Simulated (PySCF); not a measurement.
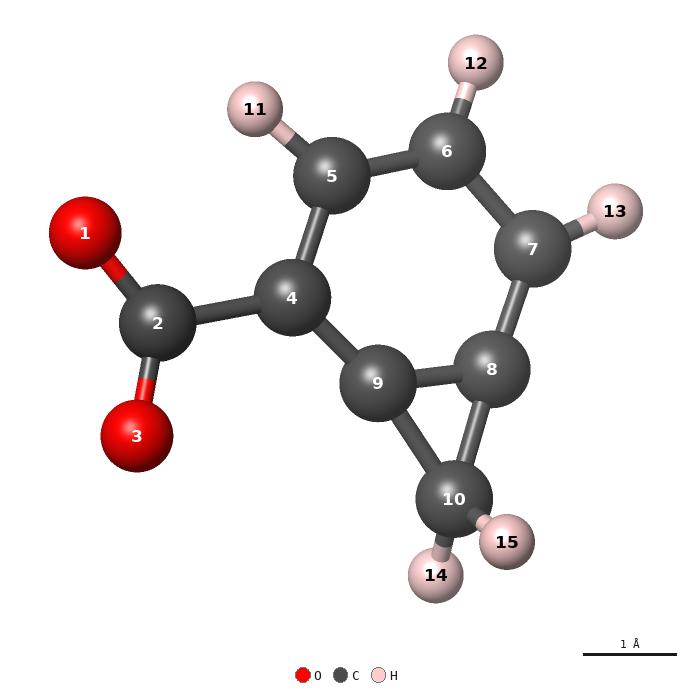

The view is orthographic, and the bar gives the scale. Charge −1, singlet. Geometry: a frame of a GFN2-xTB molecular-dynamics simulation, not a minimum.

Write Cartesian coordinates in Å in the frame of the picture: x to the right, y up, z towards the viewer, origin at the mean of the atomic positions.

```xyz
15
C8H5O2
O   -3.10   0.81   1.19
C   -2.32  -0.16   1.04
O   -2.54  -1.38   1.29
C   -0.87   0.11   0.47
C   -0.44   1.42   0.09
C    0.80   1.68  -0.55
C    1.72   0.64  -0.87
C    1.28  -0.66  -0.53
C    0.05  -0.81   0.12
C    0.87  -2.06  -0.11
H   -1.27   2.14   0.22
H    1.10   2.64  -0.92
H    2.60   1.04  -1.25
H    0.67  -2.88  -0.84
H    1.44  -2.52   0.66
```

Timing: the PBE0/pcSseg-1 NMR shielding run behind this (15 atoms in its input) took 76 s of wall time on one thread (processor not recorded).
